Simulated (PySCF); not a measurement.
# C5H12AlP: what the fields show

```yaml
atoms:
  - { symbol: C, position_ang: [-2.0513, -1.3353, -0.2914] }
  - { symbol: C, position_ang: [-2.1687, -0.1177, 0.2098] }
  - { symbol: C, position_ang: [-1.0463, 0.8287, 0.3414] }
  - { symbol: C, position_ang: [-0.1599, 1.0869, -0.8589] }
  - { symbol: P, position_ang: [0.6688, 0.1351, 0.4613] }
  - { symbol: C, position_ang: [1.6271, 1.4372, 1.3509] }
  - { symbol: Al, position_ang: [1.4862, -1.8669, -0.7958] }
  - { symbol: H, position_ang: [-1.0868, -1.7238, -0.6088] }
  - { symbol: H, position_ang: [-2.8953, -1.9940, -0.3948] }
  - { symbol: H, position_ang: [-3.1296, 0.2496, 0.5474] }
  - { symbol: H, position_ang: [-1.2496, 1.6894, 0.9710] }
  - { symbol: H, position_ang: [0.1622, 2.1055, -1.0362] }
  - { symbol: H, position_ang: [-0.4068, 0.5396, -1.7607] }
  - { symbol: H, position_ang: [1.1296, 2.4029, 1.2982] }
  - { symbol: H, position_ang: [1.7480, 1.1447, 2.3930] }
  - { symbol: H, position_ang: [2.6152, 1.5048, 0.8973] }
  - { symbol: H, position_ang: [0.8116, -1.6390, -2.1976] }
  - { symbol: H, position_ang: [0.9497, -3.0263, 0.1082] }
  - { symbol: H, position_ang: [2.9862, -1.4119, -0.6419] }
```

Geometry: GFN2-xTB.

All numbers below come from PBE0/pcSseg-1, SCF density, gas phase, non-relativistic (PySCF).

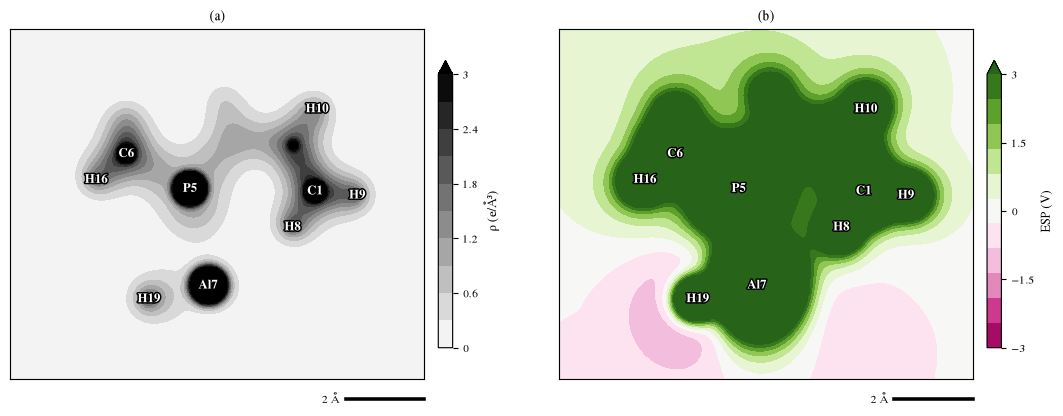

Figure 1. (a) electron density; (b) molecular electrostatic potential on the plane of atoms P5, Al7 and H19.

### Read the bonding off the picture.

- Atoms in the plane: C, P, Al and H.
- C–P (1.85 Å): ρ is about 1.1 e/Å³ halfway.
- Al–P (2.50 Å): ρ at the midpoint is about 0.38 e/Å³, with its minimum of 0.24 e/Å³ about 0.9 Å from Al.
- C–H (1.08 Å): ρ at the midpoint is about 2 e/Å³.
- Al–H (1.57 Å): ρ at the midpoint is about 0.54 e/Å³.
- In this plane, outside the dense part of the molecule, the potential is most negative (−1.1 V) near H19.

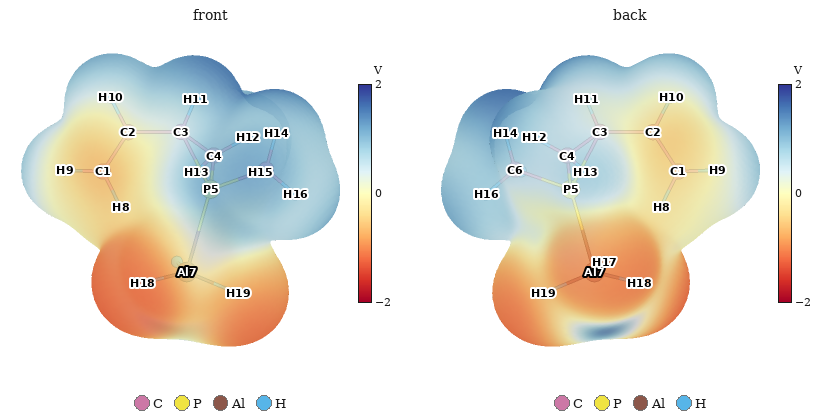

Figure 2. The molecular electrostatic potential painted on the density surface at 0.002 e/bohr³, seen from the front and from behind; red is negative and blue positive.

### Describe the electrostatic potential map.

The most negative region (about −1.2 V) lies over H18, the most positive (about +1.5 V) over H11 and H14.

### How polar is the molecule by this calculation?

Its dipole moment is 5.19 D.

Time and hardware: the PBE0/pcSseg-1 NMR shielding run behind this (19 atoms in its input) took 2 min (wall time) on one thread (processor not recorded).
